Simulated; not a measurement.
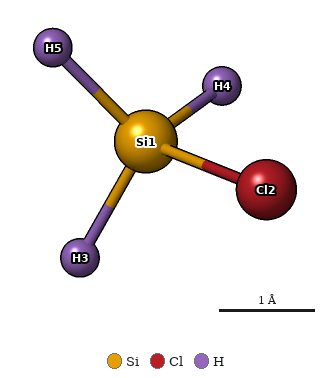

*The input geometry (ball-and-stick view, seen at a tilt; atoms are numbered from 1 in the order of the input).*

Bond lengths as drawn: Cl–Si 2.05 Å and H–Si 1.48 Å.

**SiH₃Cl: energy and gradient calculation**

- system: SiH₃Cl, SMILES [SiH3]Cl
- method: RPBE/6-311G*, RKS, dispersion D4

The geometry comes from this level: PBE0-D4/def2-TZVP. Figures and captions count atoms from 1; the log counts them from 0 in places.

## Input file
```yaml
crystal:
  periodic: [false, false, false]
  atoms:
    - {symbol: Si, position_ang: [-0.112000, 0.018600, -0.030900]}
    - {symbol: Cl, position_ang: [1.838300, -0.513500, 0.329900]}
    - {symbol: H, position_ang: [-0.950900, -0.488300, 1.079100]}
    - {symbol: H, position_ang: [-0.534700, -0.585700, -1.314900]}
    - {symbol: H, position_ang: [-0.190800, 1.495400, -0.104700]}
basis:
  gaussian:
    orbitals: 6-311G_st_.json
    fitting: {mean_field: def2-universal-jfit.json}
    nuclear_model: gaussian
    symmetry_tolerance_ang: 0.001
hamiltonian:
  xc: {name: RPBE}
  dispersion: d4
accuracy: high
output: {forces: true, orbitals: {seedname: orbitals}}
```

Command:
```bash
dft run input.yaml --threads 1 --pin off --max-ram 2610MiB --events-out events.jsonl --progress --plain --runs-dir runs
```

## Log
```
Functional definition: RPBE
  name "RPBE"
  parameter kappa = 0.804
  parameter beta = 0.06672455060314922
  exchange = rpbe_x(kappa = kappa, mu = beta*pi^2/3)
  correlation = pbe_c(beta = beta)
135 factors; integrals over basis functions are off by at most 1.1e1 eV
mean field evaluation 1: about -20447.8276 eV, gradient 1.4e1 eV
mean field evaluation 2: about -20448.2965 eV, gradient 9.4e0 eV
mean field evaluation 4: about -20448.5239 eV, gradient 4.8e-1 eV
mean field evaluation 8: about -20448.5243 eV, gradient 5.6e-3 eV
mean field evaluation 16: about -20448.5243 eV, gradient 5.0e-8 eV
mean field -20448.52432233 eV, -751.4694083381 hartree, gradient 5.0e-8 eV, S^2 0.000000; 0 other end points of the search recorded, 0 dependent functions left out
the calculation of the forces begins
reference -20448.52432562 eV, -751.4694084588 hartree; 17, 17 occupied and 46, 46 virtual orbitals, 135 factors
Total energy: -20448.80051191 eV, -751.4795581177 hartree
Atom 0 at    -0.112000     0.018600    -0.030900 Å, force    -0.325316     0.088186    -0.060149 eV/Å
Atom 1 at     1.838300    -0.513500     0.329900 Å, force     0.564087    -0.153815     0.104334 eV/Å
Atom 2 at    -0.950900    -0.488300     1.079100 Å, force    -0.145277    -0.083522     0.185033 eV/Å
Atom 3 at    -0.534700    -0.585700    -1.314900 Å, force    -0.075560    -0.099845    -0.215963 eV/Å
Atom 4 at    -0.190800     1.495400    -0.104700 Å, force    -0.017935     0.248995    -0.013254 eV/Å
Dipole moment:    -0.320277     0.087403    -0.059241 e Å
```

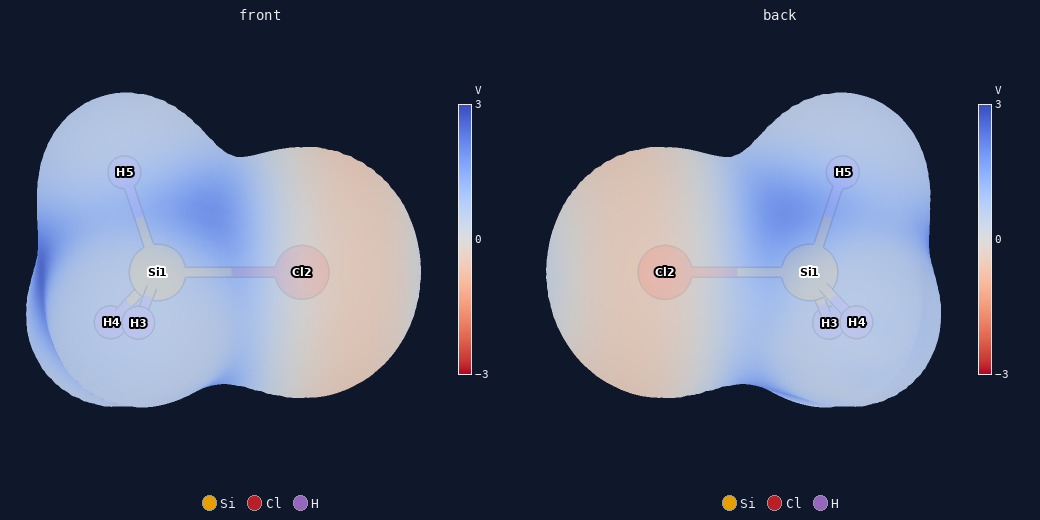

*The electrostatic potential painted on the density surface at 0.004 e/bohr³, seen at a tilt and from behind; red is negative and blue positive.*

Its dipole moment is 1.62 D.

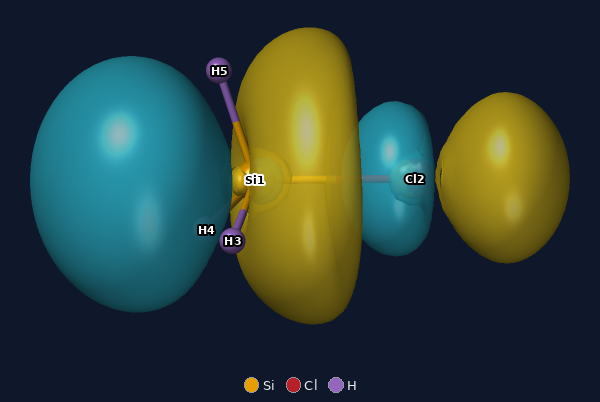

*The LUMO at ±0.08 Å⁻³ᐟ² (yellow and cyan are the two phases), seen at a tilt.*

By Hirshfeld shares it lies mainly on Si1 (55 %) and Cl2 (30 %). Its energy is −0.99 eV.

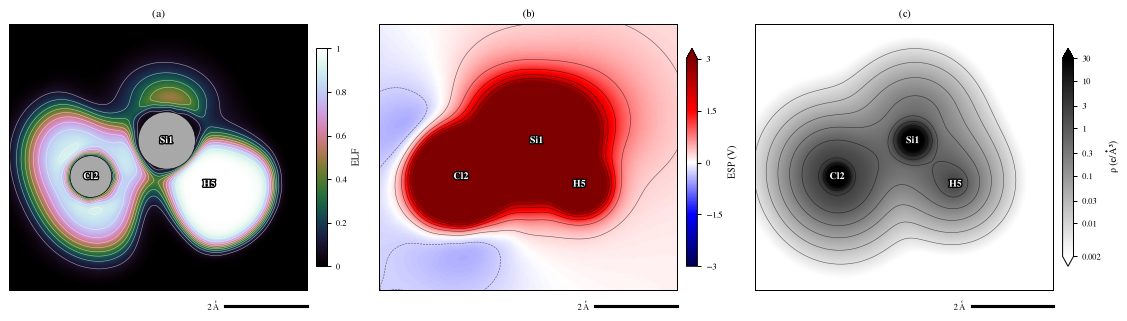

*(a) ELF; (b) molecular electrostatic potential; (c) total electron density on the plane of atoms Cl2, Si1 and H5. Grey discs, where drawn, cover atomic cores.*

The plane passes through Si, Cl and H nuclei. Si–Cl (2.05 Å): ρ at the midpoint is about 0.88 e/Å³; the ELF peaks at about 0.85 between the atoms (a shared but strongly polarised pair).

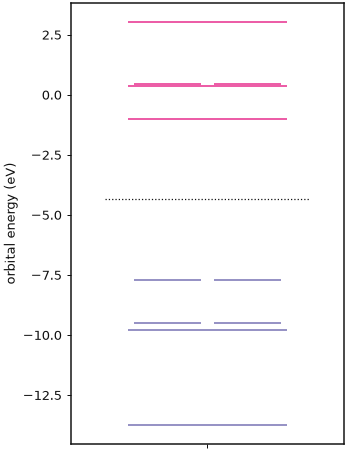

*Orbital energies near the frontier; the dotted line parts filled from empty levels, and levels within 0.02 eV of each other stand side by side.*

Highest filled −7.69 eV, lowest empty −0.99 eV, 6.70 eV apart.

## Results in brief

```json
{"quantity": "outcome", "value": "converged"}
{"quantity": "total energy", "value": "−751.479558 hartree"}
{"quantity": "SCF energy", "value": "−751.469408 hartree"}
{"quantity": "dispersion energy", "value": "−0.010150 hartree"}
{"quantity": "basis functions", "value": "63"}
{"quantity": "largest force", "value": "0.594 eV/Å"}
{"quantity": "SCF solution under orbital rotations", "value": "stable"}
{"quantity": "HOMO", "value": "−7.69 eV"}
{"quantity": "LUMO", "value": "−0.99 eV"}
{"quantity": "dipole moment", "value": "1.62 D"}
{"quantity": "hardware", "value": "1 thread of Intel Xeon (Granite Rapids), 192 GiB of memory available, shared host"}
{"quantity": "wall time", "value": "1 s"}
{"quantity": "peak memory", "value": "0.12 GiB"}
```
